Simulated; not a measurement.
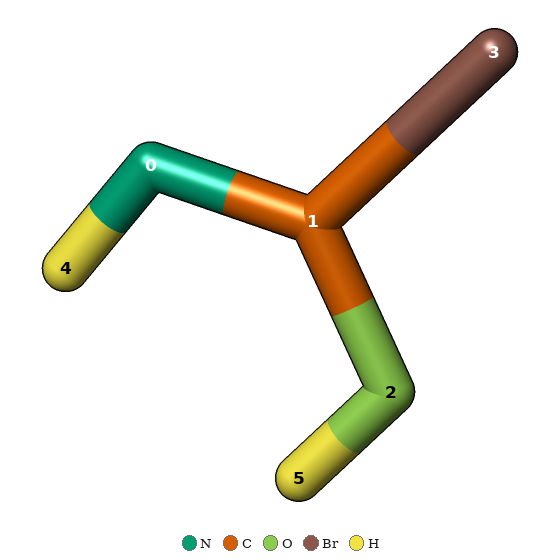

The structure as it stands in the input. Atoms are numbered from 0, in the order of the input.

Input file:

```yaml
crystal:
  periodic: [false, false, false]
  atoms:
    - {symbol: N, position_ang: [0.068919, 0.790275, -0.888393]}
    - {symbol: C, position_ang: [-0.294265, -0.166165, -0.172085]}
    - {symbol: O, position_ang: [0.204138, -0.645969, 0.976571]}
    - {symbol: Br, position_ang: [-1.790606, -1.206140, -0.670972]}
    - {symbol: H, position_ang: [0.884805, 1.278208, -0.522583]}
    - {symbol: H, position_ang: [0.969209, -0.114113, 1.231261]}
basis:
  gaussian: {orbitals: def2-SVP}
hamiltonian: {xc: {name: r2SCAN}}
correlation: {method: rpa}
md: {timestep: 2 fs, n_steps: 50, ensemble: nvt_langevin, temperature: 1500, initial_velocities: maxwell_boltzmann, friction: 0.01, seed: 927}
```

It was started with:

```sh
dft run in.yaml --threads 2 --pin off --events-out ev --progress --plain --max-ram 4352MiB
```

Output:

```
Error: forces are implemented only for Hartree–Fock and Kohn–Sham states of molecules, for MP2, coupled cluster and FCI on these and for active spaces without a correction or with SC-NEVPT2: ask for no forces
```

The input was rejected before any iteration.

Timing: the run behind this (6 atoms in its input) lasted 0.05 s of wall time on 2 threads of Arm Neoverse V2. The host was shared, and the program was a development build.
